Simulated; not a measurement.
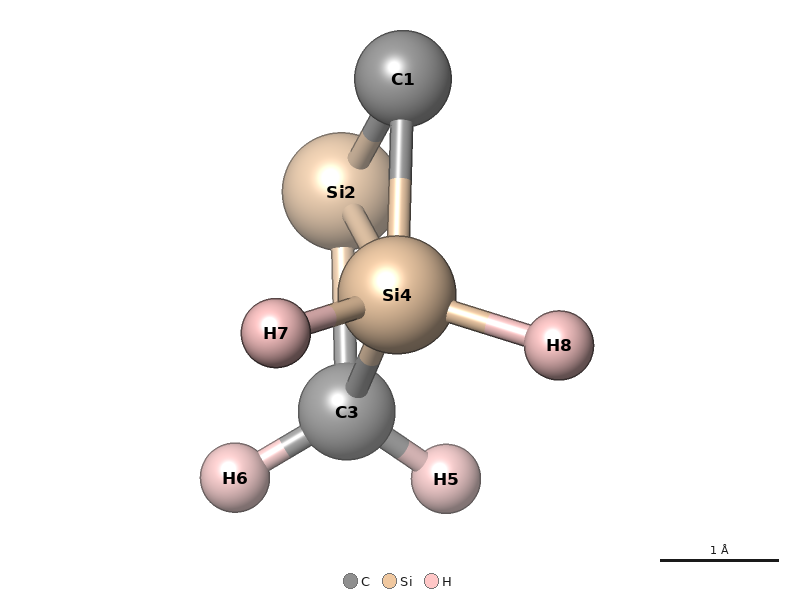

Orthographic view. Atoms fade into the background with distance from the viewer. The geometry was computed by an optimisation with PBE-D4/def2-SVP. No frequency run is at hand to confirm it as a minimum.

Write a Z-matrix (Å, degrees) in the order of the atom numbers, with these reference atoms: 2 to 1; 3 to 2, 1; 4 to 1, 2, 3; 5 to 3, 2, 1; 6 to 3, 5, 2; 7 to 4, 1, 2; 8 to 4, 7, 3.

```
C  
Si   1   1.758
C    2   1.907   1   113.0
Si   1   1.959   2    75.1   3    -6.1
H    3   1.109   2   117.2   1  -102.6
H    3   1.109   5   111.7   2   140.5
H    4   1.504   1   117.2   2  -113.0
H    4   1.504   7   112.4   3  -117.9
```

Timing: the run behind this (8 atoms in its input) took 18 s of wall time on 2 threads of Arm Neoverse V1. The host was shared with other jobs. The program was a development build.
